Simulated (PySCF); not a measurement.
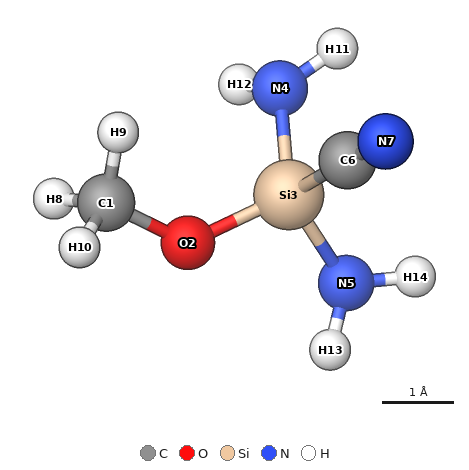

Fig. 1: The structure (ball-and-stick view, seen at a tilt; atoms are numbered from 1 in the order of the input).

Run report: C₂H₇N₃OSi, excited-state calculation

System: C₂H₇N₃OSi, SMILES CO[Si](N)(N)C#N.
Method: TDDFT PBE0/SBKJC-VDZ, vertical, gas phase, core orbitals frozen in the response (PySCF 2.14.0).

Some settings of this run were made unusual or wrong on purpose. The geometry comes from this level: GFN2-xTB.

### Input file
```
{"job": {"kind": "uv", "xc": "PBE0", "basis": "SBKJC-VDZ", "nstates": 1, "ntriplets": 5, "tda": false, "scf": {"level_shift": 0.9, "max_cycle": 94}}, "charge": 0, "multiplicity": 1}
C      2.069244    -0.439684     0.484856
O      0.897139    -0.748891    -0.209810
Si    -0.518267     0.035318    -0.224787
N     -1.049355     0.474025     1.353716
N     -1.502723    -1.068535    -1.102829
C     -0.365928     1.716991    -1.054591
N     -0.300788     2.725379    -1.593565
H      2.228421    -1.186626     1.266344
H      2.025197     0.548234     0.944391
H      2.906536    -0.472255    -0.215853
H     -1.859021     1.061947     1.460053
H     -1.038028    -0.229735     2.074499
H     -1.071226    -1.635645    -1.813378
H     -2.421878    -0.780995    -1.391213
```

The first line tells a small driver script what to run in PySCF; the rest is the geometry in Å.

Run as:
```bash
OMP_NUM_THREADS=1 python <driver script> task.json out
```

### The program's output
```
final grid: 116136 points
cycle   1  E = -64.7610659948  dE = -4.052e+00  |g| = 6.212e-01  |ddm| = 5.613e+00
cycle   2  E = -64.8891548727  dE = -1.281e-01  |g| = 2.722e-01  |ddm| = 8.577e-01
cycle   3  E = -64.9162578162  dE = -2.710e-02  |g| = 1.319e-01  |ddm| = 5.535e-01
cycle   4  E = -64.9249894707  dE = -8.732e-03  |g| = 8.035e-02  |ddm| = 3.313e-01
cycle   5  E = -64.9285486850  dE = -3.559e-03  |g| = 5.005e-02  |ddm| = 2.201e-01
cycle   6  E = -64.9300506059  dE = -1.502e-03  |g| = 3.206e-02  |ddm| = 1.468e-01
cycle   7  E = -64.9306915399  dE = -6.409e-04  |g| = 2.140e-02  |ddm| = 9.663e-02
cycle   8  E = -64.9309818534  dE = -2.903e-04  |g| = 1.466e-02  |ddm| = 6.509e-02
cycle   9  E = -64.9311190596  dE = -1.372e-04  |g| = 1.017e-02  |ddm| = 4.399e-02
cycle  10  E = -64.9311853247  dE = -6.627e-05  |g| = 6.934e-03  |ddm| = 2.967e-02
cycle  11  E = -64.9312172626  dE = -3.194e-05  |g| = 4.815e-03  |ddm| = 2.027e-02
cycle  12  E = -64.9312327456  dE = -1.548e-05  |g| = 3.547e-03  |ddm| = 1.407e-02
cycle  13  E = -64.9312408203  dE = -8.075e-06  |g| = 2.547e-03  |ddm| = 9.824e-03
cycle  14  E = -64.9312450311  dE = -4.211e-06  |g| = 1.769e-03  |ddm| = 6.915e-03
cycle  15  E = -64.9312471618  dE = -2.131e-06  |g| = 1.269e-03  |ddm| = 4.891e-03
cycle  16  E = -64.9312482605  dE = -1.099e-06  |g| = 9.303e-04  |ddm| = 3.486e-03
cycle  17  E = -64.9312488440  dE = -5.835e-07  |g| = 6.730e-04  |ddm| = 2.500e-03
cycle  18  E = -64.9312491515  dE = -3.075e-07  |g| = 4.873e-04  |ddm| = 1.794e-03
cycle  19  E = -64.9312493142  dE = -1.627e-07  |g| = 3.535e-04  |ddm| = 1.294e-03
cycle  20  E = -64.9312494005  dE = -8.636e-08  |g| = 2.564e-04  |ddm| = 9.351e-04
cycle  21  E = -64.9312494465  dE = -4.600e-08  |g| = 1.867e-04  |ddm| = 6.783e-04
cycle  22  E = -64.9312494709  dE = -2.442e-08  |g| = 1.382e-04  |ddm| = 4.917e-04
cycle  23  E = -64.9312494842  dE = -1.329e-08  |g| = 1.005e-04  |ddm| = 3.589e-04
cycle  24  E = -64.9312494914  dE = -7.133e-09  |g| = 7.318e-05  |ddm| = 2.618e-04
cycle  25  E = -64.9312494952  dE = -3.825e-09  |g| = 5.363e-05  |ddm| = 1.911e-04
cycle  26  E = -64.9312494972  dE = -2.067e-09  |g| = 3.921e-05  |ddm| = 1.398e-04
cycle  27  E = -64.9312494984  dE = -1.115e-09  |g| = 2.876e-05  |ddm| = 1.023e-04
cycle  28  E = -64.9312494990  dE = -6.037e-10  |g| = 2.113e-05  |ddm| = 7.486e-05
level shift removed, Fock matrix diagonalised once more
converged SCF energy = -64.9312494990

Static polarisability (au): isotropic 55.718, principal 49.629 52.784 64.742

Singlet excitations
state   eV       nm        f      main configurations
  1   6.2373    198.8   0.01607   H->L 0.97

Triplet excitations (Tamm-Dancoff, eV): 5.8529 6.1439 6.3018 6.4233 6.6137
```

### What the run reported

| quantity | value |
| --- | --- |
| outcome | converged |
| total energy | −64.931249 hartree |
| HOMO | −7.67 eV |
| LUMO | −0.19 eV |
| dipole moment | 3.32 D |
| mean polarisability | 55.72 a.u. |
| lowest singlet excitation | 6.24 eV |
| hardware | 1 CPU thread, shared host |
| wall time | 10 s |
| peak memory | 0.52 GiB |

### Diagnosis

Some settings of this run were drawn to be unusual or wrong. It converged; results that depend on the unusual settings are not reference values.

Hardware: one thread of Arm Neoverse V1. The machine was shared with other jobs.
